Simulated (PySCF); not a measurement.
## Electronic structure of C7H10OSSi in real space

The calculation's input:

```
{"job": {"kind": "nmr", "xc": "PBE0", "basis": "pcSseg-1"}, "charge": 0, "multiplicity": 1}
C      3.364705    -0.971918     0.120637
C      3.430315    -0.125225    -0.944209
O      2.310712     0.602716    -1.043792
C      1.491735     0.231103    -0.028957
Si    -0.150205     1.106001     0.104684
C     -1.521264     0.422889    -1.036542
C     -2.392272    -0.500528    -0.188090
C     -2.666299     0.151803     1.154808
S     -1.083816     0.585066     1.967225
C      2.106534    -0.740470     0.716622
H      4.115319    -1.666246     0.438476
H      4.193496     0.041772    -1.679403
H     -0.002712     2.556509    -0.019057
H     -1.128246    -0.109955    -1.900759
H     -2.127087     1.247255    -1.415434
H     -3.340889    -0.716939    -0.686282
H     -1.872310    -1.446480    -0.021626
H     -3.194540    -0.511605     1.836616
H     -3.237387     1.072828     1.037927
H      1.699062    -1.217899     1.584118
```

Run with:

```sh
OMP_NUM_THREADS=1 python probes_run.py task.json out
```

Geometry: GFN2-xTB.

Level of theory: PBE0/pcSseg-1, SCF density, gas phase, non-relativistic (PySCF 2.14.0).

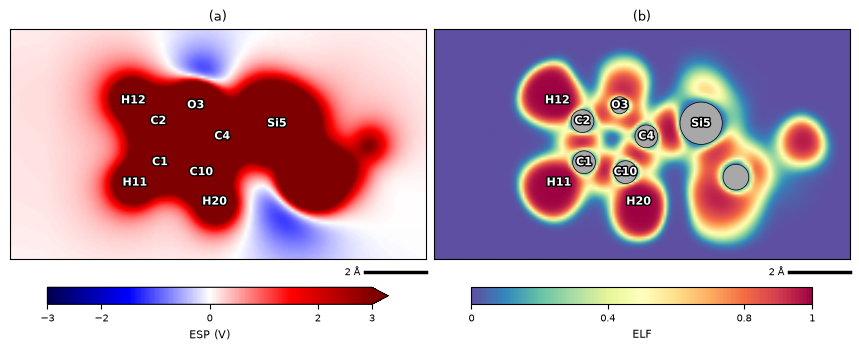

Figure 1. (a) electrostatic potential; (b) ELF on the plane of atoms C1, C10 and H20. Grey discs cover the atomic cores in the ELF map.

**What does the map show?**

The section cuts through C, O, Si and H sites. C–O (1.34 Å): the ELF peaks at about 0.90 between the atoms, as expected for a polar covalent bond. C–C (1.36 Å): the ELF peaks at about 0.95 between the atoms (a covalent bond). C–Si (1.87 Å): the ELF peaks at about 1 between the atoms; a covalent bond. C–H (1.07 Å): the ELF climbs to about 1 towards the hydrogen, as it does in any bond to H; a covalent bond by its length. C–C (1.41 Å): the ELF peaks at about 0.95 between the atoms; a covalent bond. The ELF also peaks beside S9 and O3, away from the bonds: lone-pair regions. In this plane, outside the dense part of the molecule, the potential is most negative (−1.1 V) near S9, which lies off the plane.

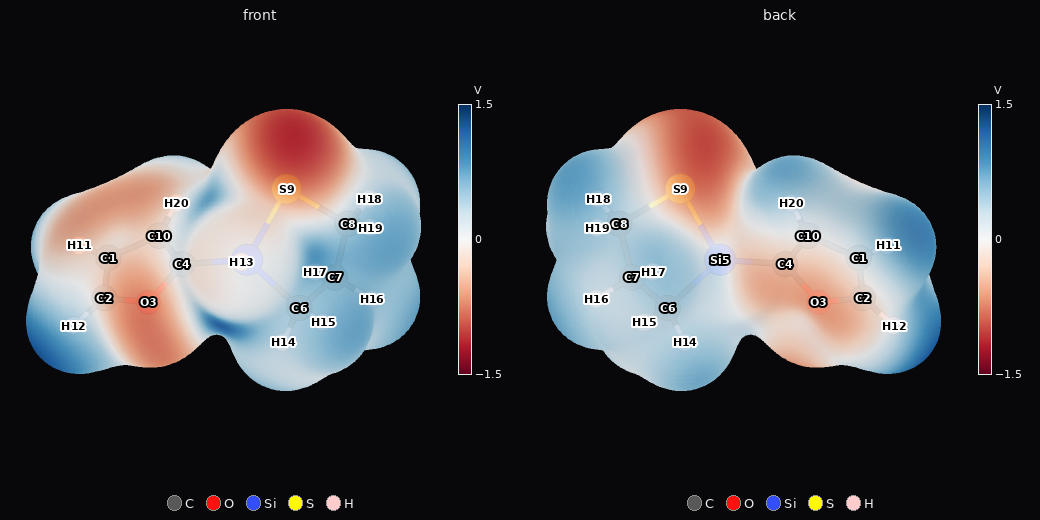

Figure 2. The electrostatic potential painted on the density surface at 0.002 e/bohr³, seen from the front and from behind; the colour scale runs from red (negative) to blue (positive).

**Where is the surface potential most negative and most positive?**

The most negative region (about −1.1 V) lies over S9, the most positive (about +1.2 V) over Si5 and H12.

Time and hardware: the PBE0/pcSseg-1 NMR shielding run behind this (20 atoms in its input) needed 1.9 min (wall time) on one thread of Arm Neoverse N1, with a peak memory of 1 GiB. The host was shared, so the time is rough.
